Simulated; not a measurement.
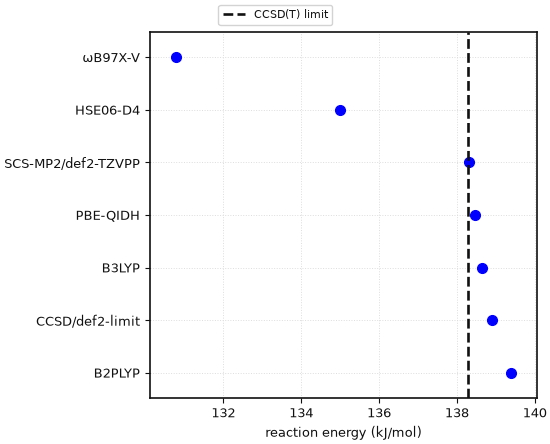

Electronic reaction energy of InN₂H₅S ([NH2][In]([NH2])[SH]) + C₃H₇F (CCCF) → InN₂H₅ ([NH2][InH][NH2]) + C₃H₇FS (FCCCS) (SMILES in brackets) at several levels (functionals in def2-TZVPP unless a basis is named), isolated molecules at PBE0-D4 triple-zeta geometries, minima by their frequencies, no zero-point or thermal terms. The line is frozen-core CCSD(T) at the basis limit (MP2 extrapolated from triple and quadruple zeta, plus CCSD(T) less MP2 in a smaller set). PBE-QIDH and B2PLYP hold a correlation term that converges slowly with the basis, so part of the distance to the limit is basis error. No dispersion term is added to PBE-QIDH, B3LYP and B2PLYP. The distance of SCS-MP2/def2-TZVPP to the limit includes basis error. Core potentials past Kr.

> What do zero-point energy and temperature add?

Zero-point change −8.5 kJ/mol; at 298.15 K and 1 bar the CCSD(T) limit plus thermal terms gives an enthalpy of reaction of 128.4 and a free energy of 133.0 kJ/mol (harmonic PBE0-D4 modes, ideal gas).

> Give the values.

```csv
level,kJ/mol,less CCSD(T) limit
ωB97X-V,130.8,−7.5
HSE06-D4,135.0,−3.3
SCS-MP2/def2-TZVPP,138.3,0.0
PBE-QIDH,138.5,0.2
B3LYP,138.6,0.4
CCSD/def2-limit,138.9,0.6
B2PLYP,139.4,1.1
CCSD(T) limit,138.3,0.0
```

Note: outer-core shells are correlated without core-valence functions, which makes the correlated values less sure; spin-orbit coupling is left out, and with In it can shift these values; one conformer of each flexible molecule.
